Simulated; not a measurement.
Geometry relaxation, with input and output: Cs₃Ge

- system: Cs₃Ge (4 atoms in the cell)
- method: DFT, PBE, plane waves, PAW

The structure was made by swapping elements on the sites of another compound; it need not be a known phase. The run did not end well. Figures and captions count atoms from 1; the log counts them from 0 in places.

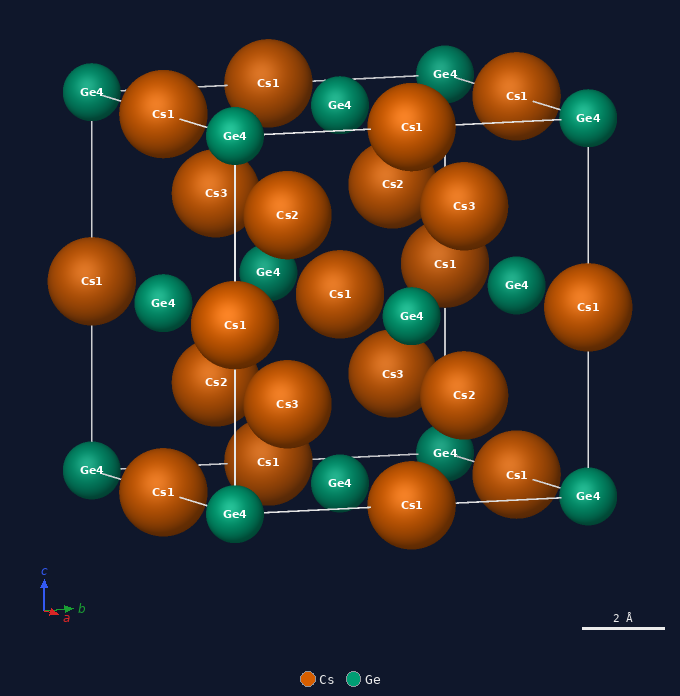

*The structure as given in the input (spheres-only view of the cell 4 times as large as that of the calculation, set on its symmetry axes, seen slightly off an axis; atoms are numbered from 1 in the order of the input).*

### Input file
```yaml
crystal:
  lattice:
    - [0.0, 4.6672633575, 4.6672633575]
    - [4.6672633575, 0.0, 4.6672633575]
    - [4.6672633575, 4.6672633575, 0.0]
  atoms:
    - { symbol: Cs, position: [0.5, 0.5, 0.5] }
    - { symbol: Cs, position: [0.25, 0.25, 0.25] }
    - { symbol: Cs, position: [0.75, 0.75, 0.75] }
    - { symbol: Ge, position: [0.0, 0.0, 0.0] }
  symmetry: { detect: false }
basis:
  ecutwfc: 420
kpoints:
  mp_grid: { grid: [10, 10, 10] }
hamiltonian:
  xc: pbe
scf:
  occupations: { method: gaussian, width: 0.1 }
  n_extra_bands: 2
output:
  forces: true
  eigenvalues: true
  stress: true
relax:
  adjacent_minimum: "off"
  f_tol: 0.01
  max_steps: 80
  cell: { stress_tol: 0.05 }
```

Command:
```bash
dft run input.yaml --threads 1 --pin off --max-ram 2560MiB --backend cpu --events-out ev --progress --plain --runs-dir out
```

### Log
```
scf.n_extra_bands = 2 over 21 filled bands (N_el = 41.0): the run solves 23 bands
the start keeps a symmetry that the run doesn't impose, so 4 atoms are moved at random by 1.00e-2 Å, to let the relaxation leave a saddle point. relax.escape_saddle: false keeps them in place
Engine: dft, x86_64-unknown-linux-gnu
Pseudopotentials: kind: paw
Pseudopotential: Cs, paw, valence charge 9, recommended cutoff 420 eV (normal), Cs.paw
Pseudopotential: Ge, paw, valence charge 14, recommended cutoff 420 eV (normal), Ge.paw
Functional definition: PBE
  parameter kappa = 0.804
  parameter beta = 0.06672455060314922
  exchange = pbe_x(kappa = kappa, mu = beta*pi^2/3)
  correlation = pbe_c(beta = beta)
Crystal: 4 atoms, lattice volume = 203.337 Å³
Basis set: ecut = 420 eV, 3943 PW (Γ), exchange–correlation on 90×90×90 points (8 copies of the dense FFT grid, shifted against one another)
Bands: 23, of which v1, the nominal top of the filled ones, is band 21 counted from 1 (20 counted from 0)
Symmetry: 1 space group operations
k-points: 504 of 1000 (time reversal used)
Non-local potential: Cs, projectors of the file, l = 0: 3, l = 1: 2, l = 2: 2, l = 3: 2
Non-local potential: Ge, projectors of the file, l = 0: 2, l = 1: 2, l = 2: 3, l = 3: 1
PAW form: soft (Blöchl's): semilocal exchange-correlation on the pseudo side does not see the compensation charge
PAW one-centre angular grid: Cs, 194 points (default); XC on 64 Gauss nodes
PAW one-centre angular grid: Ge, 590 points (default); XC on 64 Gauss nodes
Initial density: superposition of atomic densities (neutral atoms: chi_scale 0, normalization atom), corrected by the library's trained network
Initial wavefunctions: pseudopotential atomic-orbital guess
Functional: x = pbe(κ = 0.804, μ = 0.2195149727645171), c = pbe(β = 0.06672455060314922)
SCF iter   1: F=—  HF=-21306.513888 eV  |F-HF|=—  |Δ(HF+E_count)|=         —  Δρ=7.66e-4  dr2=2.29e-3  ethr=1.77e-3  ⟨swp⟩=7.3  Hψ=54615  notcnv=0
preconditioner: auto → Kerker (q_TF=auto, 2.089 Å⁻¹)  [metal: Δε(μ)=0.013 eV  Ē_g=9.095 eV  σ=0.100 eV  W_gap=0.07  n_scr=26 (ndim 8)  ℏωp=13.0 eV  f_vac=0.000  D(μ)=7.83/eV (n_scr^D=58)]
SCF iter   2: F=—  HF=-21306.514968 eV  |F-HF|=—  |Δ(HF+E_count)|=   1.08e-3  Δρ=5.57e-4  dr2=2.11e-3  ethr=5.59e-6  ⟨swp⟩=2.8  Hψ=26463  notcnv=0
SCF iter   3: F=—  HF=-21306.514677 eV  |F-HF|=—  |Δ(HF+E_count)|=   2.91e-4  Δρ=2.43e-4  dr2=4.01e-4  ethr=5.14e-6  ⟨swp⟩=2.0  Hψ=13425  notcnv=0
SCF iter   4: F=—  HF=-21306.514615 eV  |F-HF|=—  |Δ(HF+E_count)|=   6.27e-5  Δρ=1.35e-4  dr2=5.75e-5  ethr=9.79e-7  ⟨swp⟩=2.0  Hψ=21588  notcnv=0
SCF iter   5: F=—  HF=-21306.514551 eV  |F-HF|=—  |Δ(HF+E_count)|=   6.40e-5  Δρ=9.20e-5  dr2=4.69e-5  ethr=1.40e-7  ⟨swp⟩=2.0  Hψ=21628  notcnv=0
SCF iter   6: F=—  HF=-21306.514539 eV  |F-HF|=—  |Δ(HF+E_count)|=   1.15e-5  Δρ=3.54e-5  dr2=7.95e-6  ethr=1.14e-7  ⟨swp⟩=2.9  Hψ=18857  notcnv=0
SCF iter   7: F=—  HF=-21306.514537 eV  |F-HF|=—  |Δ(HF+E_count)|=   2.01e-6  Δρ=1.10e-5  dr2=8.16e-7  ethr=1.94e-8  ⟨swp⟩=2.8  Hψ=21535  notcnv=0
SCF iter   8: F=—  HF=-21306.514537 eV  |F-HF|=—  |Δ(HF+E_count)|=   8.50e-8  Δρ=3.99e-6  dr2=1.24e-7  ethr=1.99e-9  ⟨swp⟩=3.0  Hψ=21177  notcnv=0
```

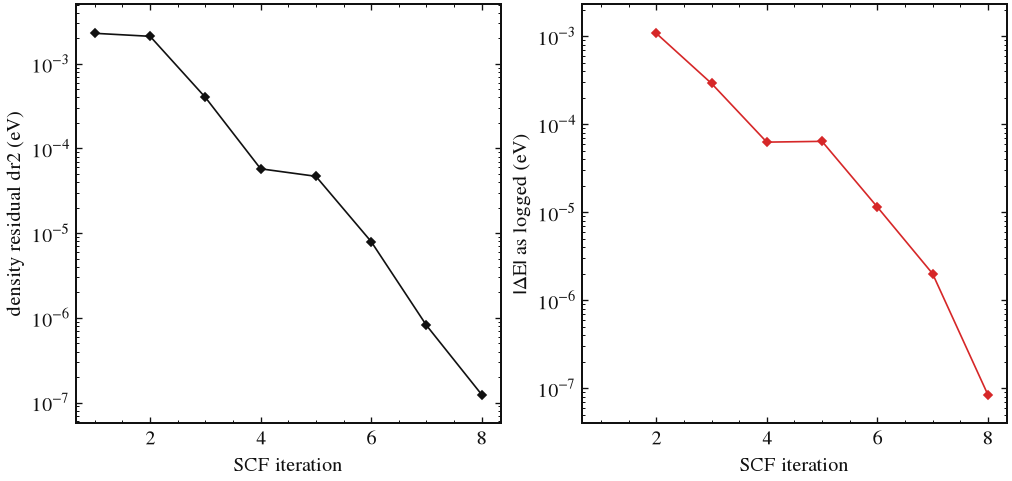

*Convergence of the self-consistent field: density residual dr2 and size of the energy change against the SCF iteration.*

The run ended after 8 iterations.

### Outcome

```json
{"quantity": "outcome", "value": "stopped at the time limit"}
{"quantity": "space group (tolerance 0.01 Å)", "value": "Fm-3m (225)"}
{"quantity": "hardware", "value": "1 thread of Intel Xeon (Granite Rapids), 176 GiB of memory available, shared host"}
{"quantity": "wall time", "value": "2.4 min"}
{"quantity": "peak memory", "value": "1.9 GiB"}
```

### What went wrong

Settings chosen away from the usual ones: scf.n_extra_bands set to 2; crystal.symmetry set to {"detect": false}. The run was cut off by its time limit, so the output is incomplete.
